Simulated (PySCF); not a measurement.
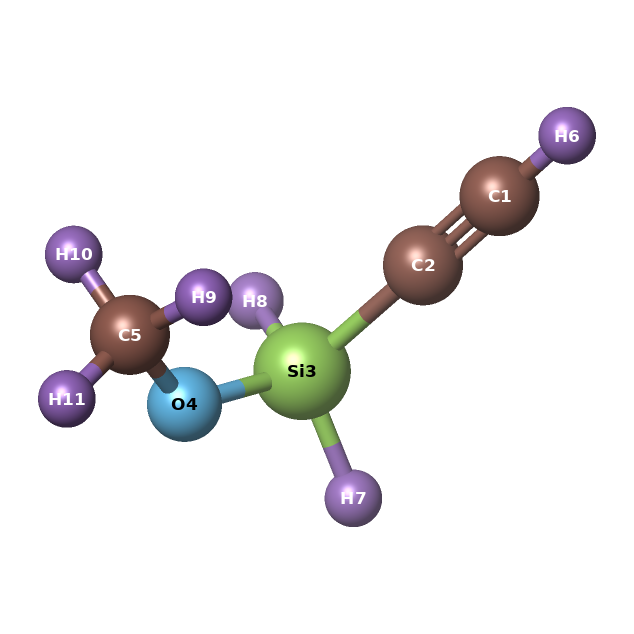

Geometry: a distorted geometry made from a computed GFN2-xTB structure, not a minimum. Electric field gradients from the ground-state density, B3LYP/pcJ-1 (PySCF 2.14.0), non-relativistic apart from any core potentials.

Give the largest field-gradient component, the quadrupole coupling constant and the asymmetry for 17O at O4 (Q = −25.6 mb), 2H at H6 (Q = 2.86 mb), 2H at H7 (Q = 2.86 mb), 2H at H8 (Q = 2.86 mb), 2H at H9 (Q = 2.86 mb).

```tsv
atom	V_zz (a.u.)	e²qQ/h (MHz)	η
O4	1.738	−10.46	0.38
H6	0.374	0.251	0.01
H7	0.161	0.108	0.01
H8	0.151	0.101	0.01
H9	0.285	0.191	0.09
```

Run time: the B3LYP/pcJ-1 indirect spin-spin coupling run behind this (11 atoms in its input) took 22 s (wall time) on one thread (processor not recorded).
